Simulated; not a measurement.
## 1T-IrSe2 monolayer in a perpendicular field

Wanted: the out-of-plane response of the 1T-IrSe2 monolayer. A positive field points along +c.

Calculated with an electronic-structure code; plane-wave DFT, PBE-D3(BJ), built-in PAW.

**1. Starting point**

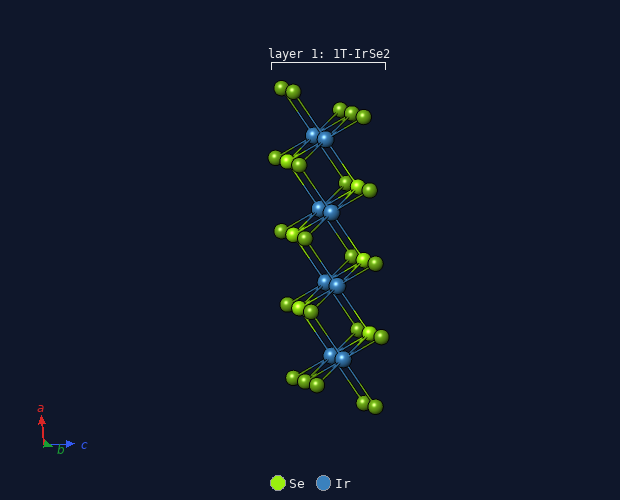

Start, viewed from the side, with the c axis across the page; selenium green, iridium blue. 3×1×1 cells are drawn. Some periodic images of atoms are drawn too.

The cell holds 3 atoms: 2 Se and 1 Ir. Its edges and angles: a = 3.560 Å, b = 3.560 Å, c = 36.607 Å, α = 90.0°, β = 90.0°, γ = 120.0°. Vacuum lies along c.

**2. Relaxing the slab**

The starting cell is a guess, so the in-plane lattice and the atoms are relaxed first, with the slab cut off from its images along the normal.

Contents of input.yaml:

```yaml
crystal:
  lattice:
    - [3.560207, 0.0, 0.0]
    - [-1.7801035, 3.0832297047, 0.0]
    - [0.0, 0.0, 36.6072024301]
  atoms:
    - { symbol: Se, position: [0.6666666667, 0.3333333333, 0.4616577853] }
    - { symbol: Ir, position: [0.0, 0.0, 0.5], spin: 1.0 }
    - { symbol: Se, position: [0.3333333333, 0.6666666667, 0.5383422147] }
  periodic: [true, true, false]
magnetization:
  spin_polarized: true
kpoints:
  mp_grid: { grid: [12, 12, 1] }
hamiltonian:
  xc: pbe
  dispersion: d3bj
scf:
  occupations: { method: fermi_dirac, width: 0.05 }
  convergence: { dr2_threshold: 1.0e-09 }
relax:
  f_tol: 0.004
  max_steps: 90
  cell: {}
output:
  write_potential: true
  write_density: true
  volumetric_format: npy
```

Started as:

```console
$ dft run input.yaml --threads 2 --pin off --max-ram 3072MiB --backend cpu --events-out ev --progress --plain --runs-dir out
```

Numbers of over 12 decimals in the logs are rounded to 6 here.

The program printed:

```text
Warning: relax.cell: scf.convergence.dr2_threshold = 1e-9 eV is looser than the 1.82899579361e-10 eV advised for a relaxation that steers and ends on the stress (1e-10 eV for each atom of the cell: 3, times the square of relax.cell.stress_2d_tol = 0.05 N/m over 12.8 Å (the atoms' height at the walk's start and 5 Å past either face), 3.904e-2 GPa, over a crystal's default 0.05). What an SCF threshold leaves in a stress goes as its square root, and in the free energy as the threshold itself, and one threshold admits the most on a small cell: [figures from the program's tests cut] Set scf.convergence.dr2_threshold to 1.82899579361e-10 eV or tighter. [rest of the remark cut]
Engine: dft, aarch64-unknown-linux-gnu
Pseudopotentials: kind: paw
Pseudopotential: Se, paw, valence charge 16, recommended cutoff 420 eV (normal), Se.paw
Pseudopotential: Ir, paw, valence charge 17, recommended cutoff 420 eV (normal), Ir.paw
Functional definition: PBE
  parameter kappa = 0.804
  parameter beta = 0.066725
  exchange = pbe_x(kappa = kappa, mu = beta*pi^2/3)
  correlation = pbe_c(beta = beta)
Crystal: 3 atoms, lattice volume = 401.835 Å³
Basis set: ecut = 420 eV, 7737 PW (Γ), exchange–correlation on 48×48×500 points (8 copies of the dense FFT grid, shifted against one another)
Bands: 30, of which v1, the nominal top of the filled ones, is band 25 counted from 1 (24 counted from 0)
Symmetry: 12 space group operations
Space group: P-3m1 (ITA 164), of the structure as read, at distance tolerance 7.4e-5 Å
Magnetic group: BNS 164.85 (UNI 1315), of the structure as read, at distance tolerance 7.4e-5 Å
k-points: 19 of 144
Non-local potential: Se, projectors of the file, l = 0: 2, l = 1: 2, l = 2: 3, l = 3: 1
Non-local potential: Ir, projectors of the file, l = 0: 3, l = 1: 2, l = 2: 2, l = 3: 1
PAW form: soft (Blöchl's): semilocal exchange-correlation on the pseudo side does not see the compensation charge
PAW one-centre angular grid: Se, 590 points (default); XC on 64 Gauss nodes
PAW one-centre angular grid: Ir, 590 points (default); XC on 64 Gauss nodes
Initial density: superposition of atomic densities (neutral atoms: chi_scale 0, normalization atom)
Starting moments: Σ|m| = 1 μB on 1 of 3 sites
Initial wavefunctions: pseudopotential atomic-orbital guess
Functional: x = pbe(κ = 0.804, μ = 0.219515), c = pbe(β = 0.066725)
iter 1 solved again at ethr=1.08e-3 eV; its pass at ethr=3.10e-3 eV (dr2=5.28e-1 eV) is discarded
SCF iter   1: F=—  HF=-22874.377933 eV  |F-HF|=—  |Δ(HF+E_count)|=         —  Δρ=9.96e-3 (↑9.96e-3 ↓7.01e-3)  dr2=5.36e-1  dr2_m=3.15e-2  M=0.978 μB ∫|m|=0.989 μB  β_m=0.30  ethr=1.08e-3  ⟨swp⟩=2.0  Hψ=9761  notcnv=0
Mixer restart at iter 1: flushing history
preconditioner: auto → LDOS  [metal: Δε(μ)=0.013 eV  Ē_g=9.487 eV  σ=0.050 eV  W_gap=0.07  n_scr=22 (ndim 8)  ℏωp=8.5 eV  f_vac=0.815  D(μ)=2.68/eV (n_scr^D=12)]
spin=Collinear: LDOS preconditioning applied to the charge; magnetization (m = ρ↑ − ρ↓) channel mixes plain (no charge-response kernel on spin).
SCF iter   2: F=—  HF=-22874.555575 eV  |F-HF|=—  |Δ(HF+E_count)|=   1.78e-1  Δρ=7.16e-3 (↑7.16e-3 ↓4.92e-3)  dr2=2.16e-1  dr2_m=2.17e-2  M=0.966 μB ∫|m|=0.980 μB  β_m=0.58  ethr=1.08e-3  ⟨swp⟩=3.6  Hψ=1996  notcnv=0  defer=6
SCF iter   3: F=—  HF=-22874.825802 eV  |F-HF|=—  |Δ(HF+E_count)|=         —  Δρ=3.51e-3 (↑3.26e-3 ↓3.51e-3)  dr2=8.04e-3  dr2_m=3.98e-2  M=0.630 μB ∫|m|=0.648 μB  β_m=0.58  ethr=4.41e-4  ⟨swp⟩=5.2  Hψ=2394  notcnv=0  defer=22
SCF iter   4: F=—  HF=-22874.837984 eV  |F-HF|=—  |Δ(HF+E_count)|=   1.22e-2  Δρ=1.98e-3 (↑1.98e-3 ↓1.57e-3)  dr2=2.48e-3  dr2_m=1.14e-2  M=0.562 μB ∫|m|=0.579 μB  β_m=0.79  ethr=1.64e-5  ⟨swp⟩=3.4  Hψ=2868  notcnv=0  defer=38
SCF iter   5: F=—  HF=-22874.839174 eV  |F-HF|=—  |Δ(HF+E_count)|=   1.19e-3  Δρ=1.04e-3 (↑6.86e-4 ↓1.04e-3)  dr2=2.73e-3  dr2_m=2.43e-3  M=0.419 μB ∫|m|=0.432 μB  β_m=0.74  ethr=5.06e-6  ⟨swp⟩=3.4  Hψ=2744  notcnv=0  defer=38
SCF iter   6: F=—  HF=-22874.838888 eV  |F-HF|=—  |Δ(HF+E_count)|=   2.86e-4  Δρ=5.33e-4 (↑4.18e-4 ↓5.33e-4)  dr2=9.27e-4  dr2_m=7.43e-4  M=0.345 μB ∫|m|=0.356 μB  β_m=0.87  ethr=5.06e-6  ⟨swp⟩=2.9  Hψ=2173  notcnv=0  defer=38
SCF iter   7: F=—  HF=-22874.839171 eV  |F-HF|=—  |Δ(HF+E_count)|=   2.83e-4  Δρ=2.53e-4 (↑2.12e-4 ↓2.53e-4)  dr2=8.95e-5  dr2_m=1.84e-4  M=0.245 μB ∫|m|=0.253 μB  β_m=0.93  ethr=1.89e-6  ⟨swp⟩=3.2  Hψ=2684  notcnv=0  defer=38
SCF iter   8: F=—  HF=-22874.839269 eV  |F-HF|=—  |Δ(HF+E_count)|=   9.81e-5  Δρ=1.74e-4 (↑1.06e-4 ↓1.74e-4)  dr2=3.37e-4  dr2_m=3.46e-5  M=0.109 μB ∫|m|=0.113 μB  β_m=0.93  ethr=1.83e-7  ⟨swp⟩=3.9  Hψ=2789  notcnv=0  defer=38
SCF iter   9: F=—  HF=-22874.839411 eV  |F-HF|=—  |Δ(HF+E_count)|=   1.41e-4  Δρ=9.83e-5 (↑3.87e-5 ↓9.83e-5)  dr2=1.28e-4  dr2_m=1.01e-5  M=0.006 μB ∫|m|=0.006 μB  β_m=0.96  ethr=1.83e-7  ⟨swp⟩=3.0  Hψ=2634  notcnv=0  defer=38
SCF iter  10: F=—  HF=-22874.839435 eV  |F-HF|=—  |Δ(HF+E_count)|=   2.41e-5  Δρ=3.63e-5 (↑1.59e-5 ↓3.63e-5)  dr2=1.02e-5  dr2_m=2.03e-6  M=-0.018 μB ∫|m|=0.018 μB  β_m=0.96  ethr=1.83e-7  ⟨swp⟩=3.5  Hψ=2276  notcnv=0  defer=38
SCF iter  11: F=—  HF=-22874.839438 eV  |F-HF|=—  |Δ(HF+E_count)|=   3.58e-6  Δρ=9.22e-6 (↑8.09e-6 ↓9.22e-6)  dr2=3.39e-7  dr2_m=2.30e-7  M=-0.011 μB ∫|m|=0.011 μB  β_m=0.88  ethr=2.07e-8  ⟨swp⟩=3.2  Hψ=2382  notcnv=0  defer=38
SCF iter  12: F=—  HF=-22874.839439 eV  |F-HF|=—  |Δ(HF+E_count)|=   9.66e-7  Δρ=2.85e-6 (↑2.00e-6 ↓2.85e-6)  dr2=2.59e-8  dr2_m=1.77e-8  M=-0.003 μB ∫|m|=0.003 μB  β_m=0.88  ethr=6.92e-10  ⟨swp⟩=4.0  Hψ=2863  notcnv=0  defer=38
SCF iter  13: F=—  HF=-22874.839439 eV  |F-HF|=—  |Δ(HF+E_count)|=   1.17e-7  Δρ=8.84e-7 (↑8.84e-7 ↓8.25e-7)  dr2=1.93e-9  dr2_m=2.46e-9  M=-0.001 μB ∫|m|=0.001 μB  β_m=0.94  ethr=5.28e-11  ⟨swp⟩=3.5  Hψ=2642  notcnv=0  defer=38
SCF iter  14: F=—  HF=-22874.839439 eV  |F-HF|=—  |Δ(HF+E_count)|=   2.19e-8  Δρ=9.62e-8 (↑9.62e-8 ↓7.12e-8)  dr2=1.27e-10  dr2_m=5.89e-12  M=0.000 μB ∫|m|=0.000 μB  β_m=0.90  ethr=3.94e-12  ⟨swp⟩=4.0  Hψ=2961  notcnv=0  defer=38
SCF iter  15: F=-22874.839439 eV  HF=-22874.839439 eV  |F-HF|=6.98e-10  |Δ(HF+E_count)|=   1.19e-9  Δρ=3.40e-8 (↑2.89e-8 ↓3.40e-8)  dr2=1.54e-11  dr2_m=1.06e-12  M=0.000 μB ∫|m|=0.000 μB  ethr=1.00e-12  ⟨swp⟩=8.1  Hψ=7424  notcnv=0
[...]
iter 1 solved again at ethr=6.38e-7 eV; its pass at ethr=3.10e-3 eV (dr2=3.12e-4 eV) is discarded
SCF iter   1: F=—  HF=-22874.867401 eV  |F-HF|=—  |Δ(HF+E_count)|=         —  Δρ=1.75e-4 (↑1.75e-4 ↓1.75e-4)  dr2=1.53e-5  dr2_m=2.36e-11  M=0.000 μB ∫|m|=0.000 μB  β_m=0.65  ethr=6.38e-7  ⟨swp⟩=6.2  Hψ=11482  notcnv=0
preconditioner: auto → LDOS  [metal: Δε(μ)=0.014 eV  Ē_g=9.098 eV  σ=0.050 eV  W_gap=0.07  n_scr=18 (ndim 8)  ℏωp=8.2 eV  f_vac=0.825  D(μ)=5.28/eV (n_scr^D=16)]
spin=Collinear: LDOS preconditioning applied to the charge; magnetization (m = ρ↑ − ρ↓) channel mixes plain (no charge-response kernel on spin).
SCF iter   2: F=—  HF=-22874.881894 eV  |F-HF|=—  |Δ(HF+E_count)|=   1.45e-2  Δρ=6.14e-5 (↑6.14e-5 ↓6.14e-5)  dr2=1.85e-6  dr2_m=1.83e-11  M=0.000 μB ∫|m|=0.000 μB  β_m=0.58  ethr=3.12e-8  ⟨swp⟩=4.2  Hψ=2672  notcnv=0
SCF iter   3: F=—  HF=-22874.885093 eV  |F-HF|=—  |Δ(HF+E_count)|=   3.20e-3  Δρ=1.56e-5 (↑1.56e-5 ↓1.56e-5)  dr2=4.20e-7  dr2_m=1.32e-11  M=0.000 μB ∫|m|=0.000 μB  β_m=0.78  ethr=3.78e-9  ⟨swp⟩=4.1  Hψ=2664  notcnv=0
SCF iter   4: F=—  HF=-22874.885503 eV  |F-HF|=—  |Δ(HF+E_count)|=   4.11e-4  Δρ=2.80e-6 (↑2.79e-6 ↓2.80e-6)  dr2=4.57e-8  dr2_m=8.10e-12  M=0.000 μB ∫|m|=0.000 μB  β_m=0.72  ethr=8.56e-10  ⟨swp⟩=3.5  Hψ=2139  notcnv=0  defer=4
SCF iter   5: F=—  HF=-22874.885521 eV  |F-HF|=—  |Δ(HF+E_count)|=   1.77e-5  Δρ=6.03e-7 (↑5.85e-7 ↓6.03e-7)  dr2=2.68e-8  dr2_m=4.88e-12  M=0.000 μB ∫|m|=0.000 μB  β_m=0.81  ethr=9.32e-11  ⟨swp⟩=4.8  Hψ=2788  notcnv=0  defer=8
SCF iter   6: F=—  HF=-22874.885522 eV  |F-HF|=—  |Δ(HF+E_count)|=   1.03e-6  Δρ=2.50e-7 (↑2.39e-7 ↓2.50e-7)  dr2=4.67e-9  dr2_m=2.14e-12  M=0.000 μB ∫|m|=0.000 μB  β_m=0.88  ethr=5.46e-11  ⟨swp⟩=2.6  Hψ=1661  notcnv=0  defer=10
iter 7 met the thresholds in force, and the SCF goes on: an eigenvalue changes by 1.35 meV, over its tolerance of 0.06 meV (output.eigenvalues, Limitations)
SCF iter   7: F=-22874.885522 eV  HF=-22874.885522 eV  |F-HF|=4.90e-9  |Δ(HF+E_count)|=   6.46e-9  Δρ=1.14e-7 (↑1.08e-7 ↓1.14e-7)  dr2=9.87e-10  dr2_m=7.57e-13  M=0.000 μB ∫|m|=0.000 μB  β_m=0.83  ethr=2.04e-12  ⟨swp⟩=17.1  Hψ=9364  notcnv=0
iter 8 met the thresholds in force, and the SCF goes on: an eigenvalue changes by 2.45 meV, over its tolerance of 0.05 meV (output.eigenvalues, Limitations)
SCF iter   8: F=-22874.885522 eV  HF=-22874.885522 eV  |F-HF|=2.85e-9  |Δ(HF+E_count)|=   2.33e-9  Δρ=4.17e-8 (↑3.91e-8 ↓4.17e-8)  dr2=6.95e-11  dr2_m=3.73e-13  M=0.000 μB ∫|m|=0.000 μB  β_m=1.00  ethr=2.01e-12  ⟨swp⟩=7.7  Hψ=6674  notcnv=0
Mixer restart at iter 8: flushing history
iter 9 met the thresholds in force, and the SCF goes on: an eigenvalue changes by 0.07 meV, over its tolerance of 0.05 meV (output.eigenvalues, Limitations)
SCF iter   9: F=-22874.885522 eV  HF=-22874.885522 eV  |F-HF|=1.60e-10  |Δ(HF+E_count)|=   2.87e-9  Δρ=3.93e-8 (↑3.93e-8 ↓3.36e-8)  dr2=1.16e-10  dr2_m=1.95e-13  M=0.000 μB ∫|m|=0.000 μB  β_m=1.00  ethr=1.00e-12  ⟨swp⟩=8.3  Hψ=6577  notcnv=0  κ⁻¹=1.0e0(r=1)
SCF iter  10: F=-22874.885522 eV  HF=-22874.885522 eV  |F-HF|=7.28e-11  |Δ(HF+E_count)|=  3.64e-11  Δρ=2.44e-8 (↑2.24e-8 ↓2.44e-8)  dr2=2.51e-11  dr2_m=1.52e-13  M=0.000 μB ∫|m|=0.000 μB  ethr=1.00e-12  ⟨swp⟩=6.8  Hψ=6312  notcnv=0
the starting moments were not kept: the SCF closed with an absolute magnetisation of 4.7e-6 μB, where they sum to 1 μB in size (1 site). That is at most 0.1 of that sum. Measured as dr2_m measures the in/out step, that magnetisation stands 2.4e-12 eV from none, at or under the dr2_threshold of 1.0e-9 eV: it is no larger than a step whose dr2_m would equal this threshold.
SCF 6 converged in 10 iterations: F = -22874.885522 eV  dr2 = 2.51e-11
relax step   6: F+E_penalty+E_count = -22874.88552197 eV  Δ(F+E_penalty+E_count) = -5.211e-4 eV  max|allowed force component| = 9.049e-4 eV/Å  Δτ_max = 0.0000 Å  P = -0.008 N/m  Ω = 425.759 Å³  fix = [c, alpha, beta]  reactions: c -0.000 N/m  stress off target by 7.87e-3 N/m on what of the cell is left free  SCF on the basis re-selected at this cell (its energy is not comparable with the rows above)  (10 SCF iters)
basis re-selected at this cell: Δ(F+E_penalty+E_count) = -5.211e-4 eV, ΔP = -0.004 N/m vs the last step (what re-selecting the basis moved, of the pressure what is left beyond the Pulay correction that the steps carried, after the strain that the cell walked since its last selection, with what the two solves' SCF thresholds leave and, on support functions, any second-order correction that the steps lacked; it is no measure of the basis error at this ecutwfc). The dense FFT grid was sized anew with the basis: this SCF ran on 25×25×250 points, the steps before it on 24×24×250, so part of this shift can come from that change (see relax.cell in the input reference). [rest of the remark cut]
SCF converged after 10 iterations
an eigenvalue changed by more than its tolerance at an iteration that met the thresholds in force, so the SCF went on 3 times, its first undamped step at iteration 8: the last check found none over its tolerance
Magnetization: 0.0000 μB (24.5000 up, 24.5000 down)
Absolute magnetization: 0.0000 μB (∫|ρ↑−ρ↓|, with the PAW one-centre terms)
Spin contamination: 0.0000 ħ² per cell (⟨S²⟩ above its minimum at these occupations)
Per-site moments (μB) at R_I (Å): [(8.783536954557581e-7, 1.029879), (1.5745856866851862e-6, 1.029879), (8.783536954818624e-7, 1.029879)]
Free energy (F): -22874.885522 eV
Harris-Foulkes:  -22874.885522 eV  (|F-HF|=7.28e-11)
Internal energy: -22874.844473 eV  (E = F + TS)
E sigma→0 (E₀):  -22874.864997 eV
Entropy (-TS):   -0.041049 eV (-13.683 meV/atom)
Fermi energy:    -5.302781 eV
--- Per-component energies (eV) ---
  E_band       = -1790.192205
  E_kinetic    = 859.600426
  E_local      = -152001.894787  (includes V_loc(G=0)·N_el)
  E_nonlocal   = -1115.709070
  E_hartree    = 75380.126595
  E_xc         = -475.268612
  E_vxc        = -494.931284  (∫ρ·V_xc dr)
  E_paw        = -13048.056588  (= ΣΔE_a)
  E_vpaw       = 202.491047  (= ΣTr[D̂ρ^β])
  E_aug_tail   = -0.001091  (compensation charges beyond the density's cutoff)
  E_ewald      = 67527.230209
  E_disp       = -0.871554  (pairwise vdW)
  E_smearing   = -0.041049  (= −TS)
  E_closure    = 0.000000  (closes the sum)
  Σ components = -22874.885522   (vs F -22874.885522, Δ=0.00e0)
--- Forces (eV/Å), atoms counted from 1 ---
  atom   1  Se     0.00000000     0.00000000    -0.00090487
  atom   2  Ir    -0.00000000    -0.00000000     0.00000000
  atom   3  Se    -0.00000000    -0.00000000     0.00090487
  max |Σ_I F_I| component: 1.16e-18 eV/Å
--- 2D stress c σ (N/m, compression-positive) ---
       -0.007868      -0.000000       0.000000
       -0.000000      -0.007868       0.000000
        0.000000       0.000000      -0.000000
  P = ½ c Tr σ = -0.0079 N/m
--- Band table (eV; the first three rows and the last of 38) ---
  k-point 0 ↑: bands = [... 21 lower, -6.3060, -6.0152, -5.4999, -5.4999, -1.8229, -1.8229, -0.9471, -0.4127, ... 1 higher]
  k-point 1 ↑: bands = [... 21 lower, -6.4309, -6.1517, -5.4068, -5.2619, -2.3762, -1.9557, -0.7221, -0.2958, ... 1 higher]
  k-point 2 ↑: bands = [... 21 lower, -6.8132, -5.8666, -5.2908, -5.1216, -3.1977, -2.1984, -0.2357, 0.0132, ... 1 higher]
  k-point 18 ↓: bands = [... 21 lower, -7.8986, -7.0074, -5.6093, -5.6093, -3.0143, -3.0143, 0.9539, 2.6894, ... 1 higher]
  the weakly bound empty levels are not read free of the cell's end (no_gap_told)
--- Relaxed structure (5 steps of the walk, 5 accepted, 1 SCFs on fresh bases) ---
  F+E_penalty+E_count = -22874.88552197 eV   max|allowed force component| = 9.049e-4 eV/Å   (the final SCF, on the basis selected at the relaxed cell)
  cell:  # Å, volume = 425.7592 Å³
    - [3.664658, 0.0, 0]
    - [-1.832329, 3.173687, 0]
    - [0, 0, 36.6072024301]
  atoms:
    - { symbol: Se, position: [0.666667, 0.333333, 0.463793] }
    - { symbol: Ir, position: [0, 0, 0.5] }
    - { symbol: Se, position: [0.333333, 0.666667, 0.536207] }
```

The job ended after 2.1 min (2 threads of Arm Neoverse V1, shared host; peak memory 0.9 GiB).

Relaxation path:

```csv
step,energy less that of the first step (eV),largest force component (eV/Å),volume (Å³)
1,0.0000,0.0916,401.83
2,-0.0413,0.0132,418.20
3,-0.0448,0.0828,426.69
4,-0.0453,0.0450,426.27
5,-0.0456,0.0010,425.76
6*,-0.0461,0.0009,425.76
```

Relaxation steps marked * repeat the geometry before them on a plane-wave basis chosen anew for their cell, so energy and pressure can jump there.

Forces are held to the 12 operations that the run works with; a distortion that breaks them can't arise in this run.

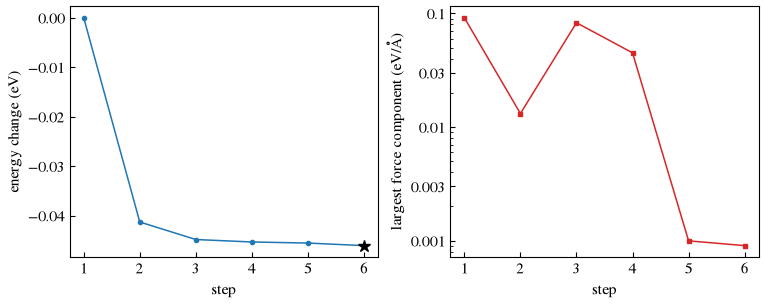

Energy and largest force along the relaxation. Stars mark steps on a basis chosen anew.

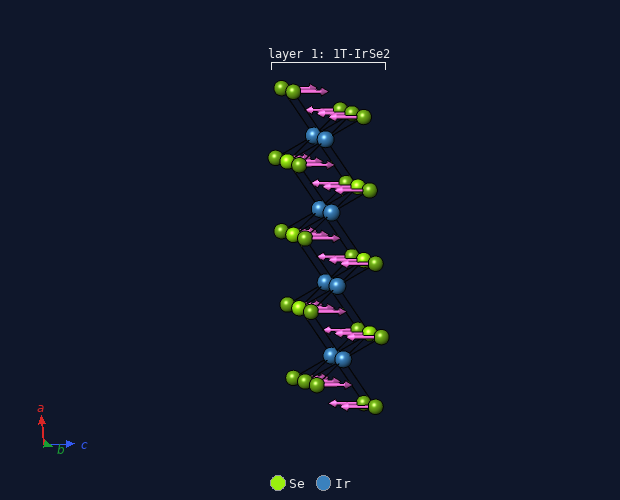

Displacements in the relaxation, exaggerated, measured against the changing cell; the longest in the cell stands for 0.08 Å. 3×1×1 cells are drawn. Some periodic images of atoms are drawn too.

```csv
cell as run,before,after,change
a (Å),3.560,3.665,+2.9 %
b (Å),3.560,3.665,+2.9 %
```

The atoms that moved most (Å, along periodic axes as changes of fractional coordinates times the final cell, across vacuum about the mean position):

| atom | dx | dy | dz | length |
| --- | --- | --- | --- | --- |
| Se3 | 0.000 | 0.000 | -0.078 | 0.078 |
| Se1 | 0.000 | 0.000 | 0.078 | 0.078 |

Final coordinates:

```xyz
3
Lattice="3.6647 0.0000 0.0000 -1.8323 3.1737 0.0000 0.0000 0.0000 36.6072" Properties=species:S:1:pos:R:3
Se    1.8323    1.0579   16.9781
Ir    0.0000    0.0000   18.3036
Se    0.0000    2.1158   19.6291
```

Numbers from this step:

| Quantity | Value |
| --- | --- |
| energy at zero smearing | -22874.8650 eV |

The lattice constant a goes from 3.560 to 3.665 Å.

(Continued in part 2 of 2.)

[Logs are printed without paths, hosts, clocks, repeated set-up lines and the standing remarks that a program may print on its own settings, such as how far it seeks lower states.]

[Hosts, paths, dates, database ids (printed as entryN), source tags and the programs' standing remarks are cut or masked in the printed files.]

[Maps of the electrostatic potential energy from the program leave out the sawtooth potential of an applied field or a dipole correction, so their vacuum need not be flat; planar profiles and work functions include it.]
